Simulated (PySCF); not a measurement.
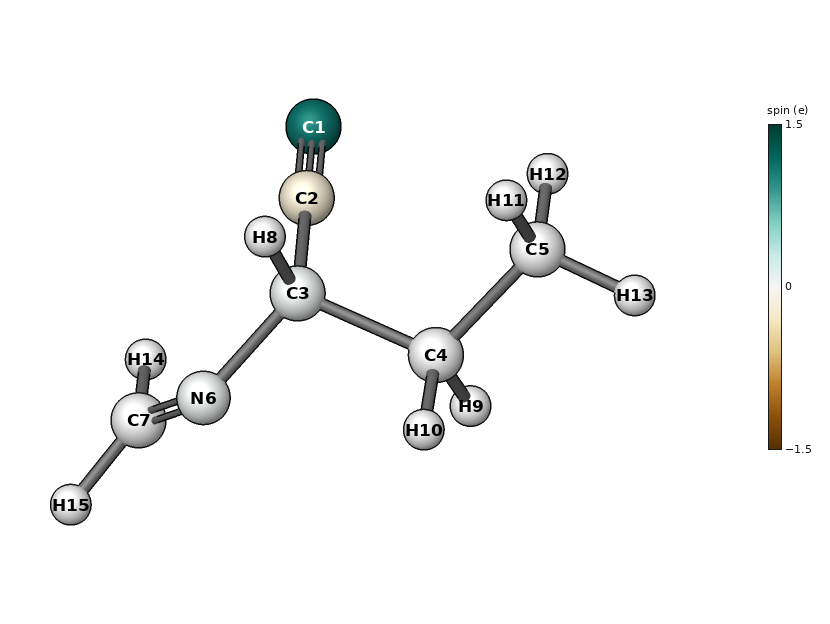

Atoms are coloured by their Mulliken spin populations. The species is neutral and a spin doublet. The computed structure is the end point of a GFN2-xTB optimisation. No frequency run is at hand to confirm it as a minimum. Method: UKS B3LYP, pcH-1 on C H N, non-relativistic (PySCF 2.14.0).

Which atom carries the largest spin population?

Answer. C1 (1.12 e).

Which atom has the lowest spin population?

Answer. C2 (−0.19 e); a negative value comes from spin polarisation.

Give the Mulliken spin populations atom by atom.

| atom | value (e) |
| --- | --- |
| C1 | 1.12 |
| C2 | −0.19 |
| C3 | 0.04 |
| C4 | 0.00 |
| C5 | 0.00 |
| N6 | 0.03 |
| C7 | 0.00 |
| H8 | 0.00 |
| H9 | 0.00 |
| H10 | 0.00 |
| H11 | 0.00 |
| H12 | 0.00 |
| H13 | 0.00 |
| H14 | 0.01 |
| H15 | 0.00 |

Mulliken values depend strongly on the basis set.

Time and hardware: the PySCF run behind this (15 atoms in its input) took 68 s (wall time) on one thread of Arm Neoverse V2, with a peak memory of 0.94 GiB. The host was shared, so the time is rough.
